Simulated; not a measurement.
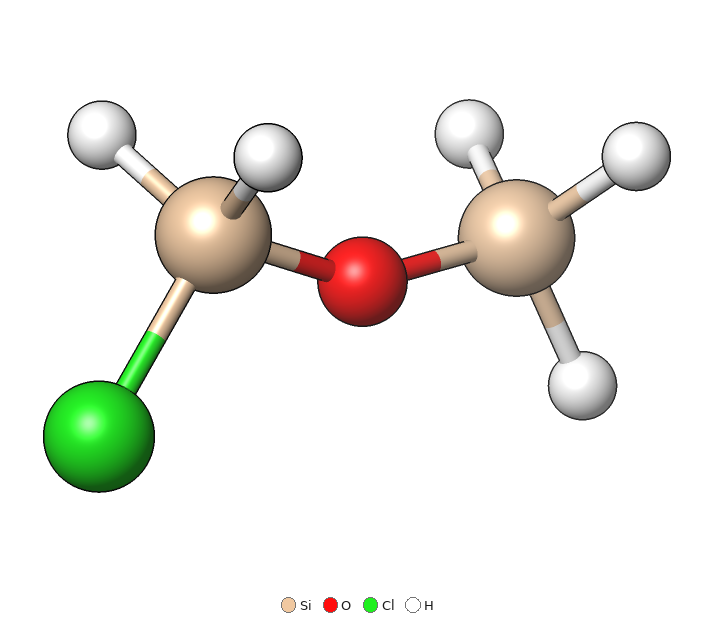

Rendered structure (ball-and-stick style). Every bond is drawn as one stick, whatever its order.

The computed structure is the end point of a PBE-D4/def2-SVP optimisation. No frequency run is at hand to confirm it as a minimum.

Description:

Formula ClH5OSi2. As SMILES it reads `[SiH3]O[SiH2]Cl`. It has no ring. Among its groups: Si–H bond, Si–O bond. The point group is Cs. Coordination: 2 Si tetrahedral; 1 O bent.

The calculation behind this (9 atoms in its input) took 2.9 s of wall time on 4 threads (processor not recorded). The program was a development build.
